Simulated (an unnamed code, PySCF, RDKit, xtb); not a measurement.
# CH3Cl2Pb−: ranking a sample of isomers, part 2 of 2

A sample of isomers of CH3Cl2Pb− (charge -1) is drawn. Aim: find which of them has the lowest free energy at 298.15 K, then its properties. The sample is small against all isomers, and the most stable one of this formula need not be in it. One structure proposed beforehand is put among the starts (marked given), to see whether the search confirms or beats it.

xtb, the unnamed code and PySCF; isolated molecules.

## 12. The ranking

Energies in kcal/mol from c714; G adds the thermal terms to the CCSD(T)/def2-SVPD + MP2/def2-TZVPPD - MP2/def2-SVPD energy. The columns left of the relaxed level are at the tight-binding geometries.

```csv
label,SMILES,spin,GFN2-xTB,r2SCAN-D4/def2-SVPD,B3LYP-D3(BJ)/def2-SVPD,HF/def2-SVPD,MP2/def2-SVPD,CCSD(T)/def2-SVPD + MP2/def2-TZVPPD - MP2/def2-SVPD,G,share at equilibrium,T1
c714,[CH3][Pb-]([Cl])[Cl],singlet,0.0,0.0,0.0,0.0,0.0,0.0,0.0,100.0 %,0.011
c793,[Cl][CH2][PbH][Cl] ‡,singlet,30.6,54.9,55.0,57.9,57.4,52.7,50.2,< 0.1 %,0.012
```

‡ marks the bonded skeleton alone, with all bonds drawn single: no Lewis structure was assigned that passes a check against the bond lengths.

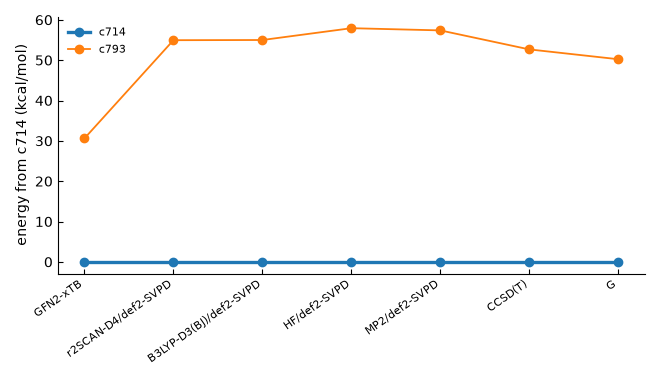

The finalists at each level, measured from c714.

Lowest found: c714, `[CH3][Pb-]([Cl])[Cl]`, a singlet of point group Cs. Bond lengths: C1–Pb4 2.353 Å, Cl2–Pb4 2.681 Å, Cl3–Pb4 2.680 Å, C1–H5 1.102 Å, C1–H6 1.102 Å, C1–H7 1.099 Å. Angles: C1–Pb4–Cl2 91.9°, C1–Pb4–Cl3 91.9°, Cl2–Pb4–Cl3 104.3°, Pb4–C1–H5 110.4°, Pb4–C1–H6 110.4°, Pb4–C1–H7 107.6°, H5–C1–H6 109.9°, H5–C1–H7 109.3°, H6–C1–H7 109.2°.

```xyz
7

C    -1.0803   -0.0242   -0.1653
Cl    1.8075   -2.2018   -0.4026
Cl    1.8651    1.8602    0.7877
Pb    1.0267    0.2424   -1.1782
H    -1.6610   -0.8029   -0.6851
H    -1.6354    0.9274   -0.1768
H    -0.9119   -0.3323    0.8761
```

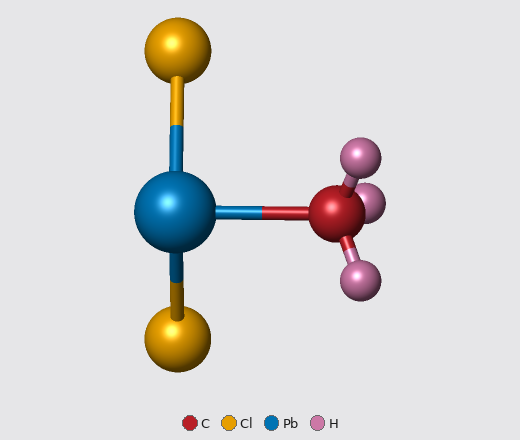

The lowest structure found, seen from a chosen angle (carbon red, chlorine amber, lead blue, hydrogen pink).

## 13. Density, orbitals and dipole (PBE0/def2-TZVPD)

input.yaml reads:

```yaml
basis:
  gaussian: {orbitals: def2-TZVPD}
crystal:
  periodic: [false, false, false]
  atoms:
    - symbol: C
      position_ang: [-1.080311, -0.024241, -0.165292]
    - symbol: Cl
      position_ang: [1.807480, -2.201835, -0.402580]
    - symbol: Cl
      position_ang: [1.865130, 1.860217, 0.787653]
    - symbol: Pb
      position_ang: [1.026659, 0.242398, -1.178199]
    - symbol: H
      position_ang: [-1.660994, -0.802945, -0.685054]
    - symbol: H
      position_ang: [-1.635430, 0.927418, -0.176829]
    - symbol: H
      position_ang: [-0.911947, -0.332271, 0.876130]
total_charge: -1
hamiltonian: {xc: pbe0}
output: {forces: true, orbitals: {seedname: orbitals}}
```

Started as:

```sh
$ dft run input.yaml --threads 4 --pin off --max-ram 6960MiB --events-out events.jsonl --progress --plain --runs-dir runs
```

What it wrote, cut to the lines that bear on the results:

```text
Warning: RAYON_NUM_THREADS=4 ignored (pool sized by the plan → 4); use --threads N
Functional definition: PBE0
  name "PBE0"
[...]
1414 factors; their error is unknown
[...]
mean field -31376.29234952 eV, -1153.0574762302 hartree, gradient 5.5e-5 eV, S^2 0.000000; 0 other end points of the search recorded, 0 dependent functions left out
[...]
reference -31376.29239459 eV, -1153.0574778862 hartree; 33, 33 occupied and 179, 179 virtual orbitals, 1414 factors
Total energy: -31376.29239459 eV, -1153.0574778862 hartree
Atom 0 at    -1.080311    -0.024241    -0.165292 Å, force     0.087131     0.007980    -0.017437 eV/Å
Atom 1 at     1.807480    -2.201835    -0.402580 Å, force    -0.105807     0.359452    -0.119590 eV/Å
Atom 2 at     1.865130     1.860217     0.787653 Å, force    -0.114035    -0.234942    -0.293562 eV/Å
Atom 3 at     1.026659     0.242398    -1.178199 Å, force    -0.148375    -0.174621     0.602415 eV/Å
Atom 4 at    -1.660994    -0.802945    -0.685054 Å, force     0.149634     0.177822     0.094982 eV/Å
Atom 5 at    -1.635430     0.927418    -0.176829 Å, force     0.145286    -0.207280    -0.018931 eV/Å
Atom 6 at    -0.911947    -0.332271     0.876130 Å, force    -0.013833     0.071589    -0.247877 eV/Å
Dipole moment:    -0.476312     0.317492    -1.059977 e Å
```

It took 3.3 s on 4 threads of Intel Xeon Platinum 8375C at 2.90GHz (Ice Lake), shared host; peak memory 0.65 GiB.

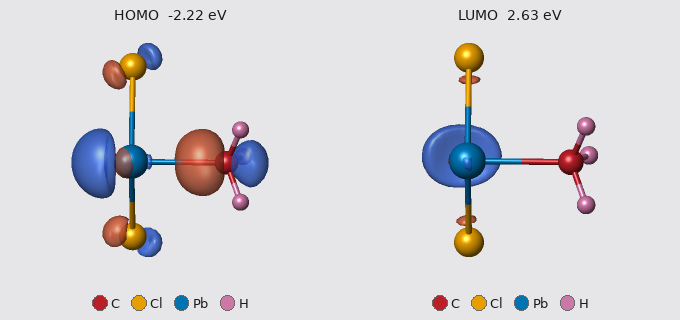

Frontier orbitals of this run, surfaces at ±0.2 Å^-3/2.

## 14. Electronic excitations (TD-PBE0/def2-SVPD)

An in-house driver calls PySCF's response routines at TD-PBE0/def2-SVPD; it has no typed input.

What it wrote:

```text
coarse grid: 33888 points
cycle   1  E = -1151.1100184465  dE = -2.314e+01  |g| = 2.256e+00  |ddm| = 1.431e+01
cycle   2  E = -1138.4597306617  dE =  1.265e+01  |g| = 6.279e+00  |ddm| = 9.347e+01
cycle   3  E = -1152.6639057627  dE = -1.420e+01  |g| = 3.867e-01  |ddm| = 9.313e+01
cycle   4  E = -1152.6843735657  dE = -2.047e-02  |g| = 3.041e-01  |ddm| = 9.556e-01
cycle   5  E = -1152.7107803763  dE = -2.641e-02  |g| = 3.983e-02  |ddm| = 4.389e-01
cycle   6  E = -1152.7112809801  dE = -5.006e-04  |g| = 1.602e-02  |ddm| = 8.382e-02
cycle   7  E = -1152.7113510493  dE = -7.007e-05  |g| = 5.582e-03  |ddm| = 2.544e-02
cycle   8  E = -1152.7113598004  dE = -8.751e-06  |g| = 1.876e-03  |ddm| = 9.658e-03
final grid: 65800 points
cycle   9  E = -1152.7110728025  dE =  8.010e-07  |g| = 2.646e-03  |ddm| = 6.826e-03
cycle  10  E = -1152.7110702712  dE =  2.531e-06  |g| = 3.942e-03  |ddm| = 7.556e-03
cycle  11  E = -1152.7110748879  dE = -4.617e-06  |g| = 2.563e-04  |ddm| = 4.521e-03
cycle  12  E = -1152.7110749086  dE = -2.070e-08  |g| = 9.720e-06  |ddm| = 3.484e-04
cycle  13  E = -1152.7110749087  dE = -3.092e-11  |g| = 3.865e-06  |ddm| = 2.420e-05
converged SCF energy = -1152.7110749087

Static polarisability (au): isotropic 111.852, principal 100.977 114.075 120.503

Singlet excitations
state   eV       nm        f      main configurations
  1   3.7949    326.7   0.05112   H->L 0.98
  2   4.4089    281.2   0.04344   H->L+1 0.97
  3   5.0975    243.2   0.05216   H->L+2 0.63, H-1->L 0.27
  4   5.2089    238.0   0.02403   H-1->L 0.66, H->L+2 0.20
  5   5.2354    236.8   0.00035   H-3->L 0.97
  6   5.2579    235.8   0.01418   H-2->L 0.89
  7   5.3672    231.0   0.31673   H->L+3 0.83, H->L+2 0.12
  8   5.4988    225.5   0.00742   H-4->L 0.87

Triplet excitations (Tamm-Dancoff, eV): 3.3111 3.9067 4.4349
```

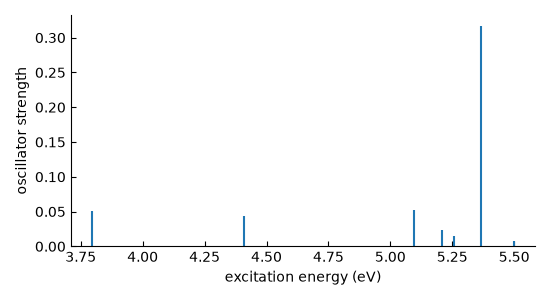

Vertical excitations as sticks.

The roots found:

```csv
excited state,energy (eV),strength
1,3.795,0.0511
2,4.409,0.0434
3,5.098,0.0522
4,5.209,0.0240
5,5.235,0.0003
6,5.258,0.0142
7,5.367,0.3167
8,5.499,0.0074
```

## 15. One electron fewer at the same geometry (PBE0/def2-TZVPD)

Changes to input.yaml since step 13:

```diff
@@ -1,3 +1,4 @@
 basis:
-  gaussian: {orbitals: def2-TZVPD}
+  gaussian:
+    orbitals: def2-TZVPD
 crystal:
@@ -19,4 +20,6 @@
       position_ang: [-0.911947, -0.332271, 0.876130]
-total_charge: -1
-hamiltonian: {xc: pbe0}
-output: {forces: true, orbitals: {seedname: orbitals}}
+hamiltonian:
+  xc: {name: PBE0}
+magnetization:
+  spin_polarized: true
+  initial_magnetization: 1
```

Started as:

```sh
$ dft run input.yaml --threads 4 --pin off --max-ram 6960MiB --events-out events.jsonl --progress --plain --runs-dir runs
```

What it wrote:

```text
Warning: RAYON_NUM_THREADS=4 ignored (pool sized by the plan → 4); use --threads N
[... 2 set-up lines as earlier in the session ...]
  parameter a = 0.25
  parameter kappa = 0.804
  parameter beta = 0.06672455060314922
  exchange = (1 - a)*pbe_x(kappa = kappa, mu = beta*pi^2/3) + a*exact_x
  correlation = pbe_c(beta = beta)
1414 factors; their error is unknown
mean field evaluation 1: about -31363.9299 eV, gradient 3.9e1 eV
mean field evaluation 2: about -31352.0931 eV, gradient 5.9e1 eV
mean field evaluation 4: about -31372.2127 eV, gradient 3.9e0 eV
mean field evaluation 8: about -31372.2903 eV, gradient 1.7e-1 eV
mean field evaluation 16: about -31372.3764 eV, gradient 2.2e-3 eV
mean field -31372.37644082 eV, -1152.9135692397 hartree, gradient 1.7e-5 eV, S^2 0.761885; 2 other end points of the search recorded, 0 dependent functions left out
reference -31372.37649384 eV, -1152.9135711880 hartree; 33, 32 occupied and 179, 180 virtual orbitals, 1414 factors
Total energy: -31372.37649384 eV, -1152.9135711880 hartree
```

Wall time 5.7 s (4 threads of Intel Xeon Platinum 8375C at 2.90GHz (Ice Lake), shared host); peak memory 0.82 GiB.

Difference from the parent: 3.92 eV.

## 16. The triplet at the same geometry (PBE0/def2-TZVPD)

input.yaml reads:

```yaml
crystal:
  periodic: [false, false, false]
  atoms:
    - {symbol: C, position_ang: [-1.080311, -0.024241, -0.165292]}
    - {symbol: Cl, position_ang: [1.807480, -2.201835, -0.402580]}
    - {symbol: Cl, position_ang: [1.865130, 1.860217, 0.787653]}
    - {symbol: Pb, position_ang: [1.026659, 0.242398, -1.178199]}
    - {symbol: H, position_ang: [-1.660994, -0.802945, -0.685054]}
    - {symbol: H, position_ang: [-1.635430, 0.927418, -0.176829]}
    - {symbol: H, position_ang: [-0.911947, -0.332271, 0.876130]}
basis:
  gaussian:
    orbitals: def2-TZVPD
total_charge: -1
magnetization:
  spin_polarized: true
  initial_magnetization: 2
hamiltonian:
  xc: pbe0
```

Started as:

```sh
$ dft run input.yaml --threads 4 --pin off --max-ram 6960MiB --events-out events.jsonl --progress --plain --runs-dir runs
```

What it wrote, cut to the lines that bear on the results:

```text
Warning: RAYON_NUM_THREADS=4 ignored (pool sized by the plan → 4); use --threads N
[... 7 set-up lines as earlier in the session ...]
1414 factors; their error is unknown
mean field evaluation 1: about -31368.6503 eV, gradient 2.8e1 eV
mean field evaluation 2: about -31361.3709 eV, gradient 4.3e1 eV
mean field evaluation 4: about -31372.8594 eV, gradient 3.1e0 eV
mean field evaluation 8: about -31372.9227 eV, gradient 2.3e-1 eV
mean field evaluation 16: about -31373.0094 eV, gradient 2.6e-3 eV
mean field evaluation 32: about -31372.9525 eV, gradient 1.1e0 eV
mean field -31373.00935840 eV, -1152.9368285316 hartree, gradient 1.9e-5 eV, S^2 2.009966; 4 other end points of the search recorded, 0 dependent functions left out
reference -31373.00940273 eV, -1152.9368301607 hartree; 34, 32 occupied and 178, 180 virtual orbitals, 1414 factors
Total energy: -31373.00940273 eV, -1152.9368301607 hartree
```

It took 7.2 s on 4 threads of Intel Xeon Platinum 8375C at 2.90GHz (Ice Lake), shared host; peak memory 0.82 GiB.

It lies 3.28 eV above the singlet.

## 17. Outcome

What follows sums up all 2 parts.

| quantity | value |
| --- | --- |
| lowest structure found | [CH3][Pb-]([Cl])[Cl], singlet, Cs |
| next finalist | [Cl][CH2][PbH][Cl] ‡, singlet, 50.2 kcal/mol higher in G |
| share at equilibrium, among the finalists | 100.0 % |
| funnel | 18 starts, 7 minima at GFN2-xTB, 7 screening runs, 3 relaxed, 2 ranked |
| HOMO energy (PBE0/def2-TZVPD) | -2.22 eV |
| LUMO energy (PBE0/def2-TZVPD) | 2.63 eV |
| HOMO–LUMO gap (to an unbound level, set by the basis) (PBE0/def2-TZVPD) | 4.85 eV |
| lowest excitation (TD-PBE0/def2-SVPD) | 3.79 eV (f = 0.051) |
| strongest of the states computed, same level | 5.37 eV (f = 0.317) |
| lowest triplet excitation, same level, Tamm-Dancoff | 3.31 eV |
| vertical detachment energy | 3.92 eV |
| vertical triplet less singlet | +3.28 eV |

In words: The lowest structure found is `[CH3][Pb-]([Cl])[Cl]`. Among the finalists first place is clear (50.2 kcal/mol); structures outside the list aren't covered. GFN2-xTB, r2SCAN-D4/def2-SVPD, B3LYP-D3(BJ)/def2-SVPD, HF/def2-SVPD and MP2/def2-SVPD already put its bonding pattern lowest among the structures in one piece. Spin-orbit coupling, which matters for elements this heavy, is left out. A candidate that fell apart on refinement lay below the next finalist; fragments are not ranked, and their entropy would favour them further. The structure proposed beforehand is the winner. In an anion, excitations above the detachment energy lie in the continuum and hang on the basis, so they needn't be bound states. The search is not exhaustive (a finite list of starts, one conformer a finalist), so a lower isomer can't be ruled out. Only 1 drawn pattern was tried, so whole families of isomers are missing, and the result ranks this sample alone.

‡ marks the bonded skeleton alone, with all bonds drawn single: no Lewis structure was assigned that passes a check against the bond lengths.
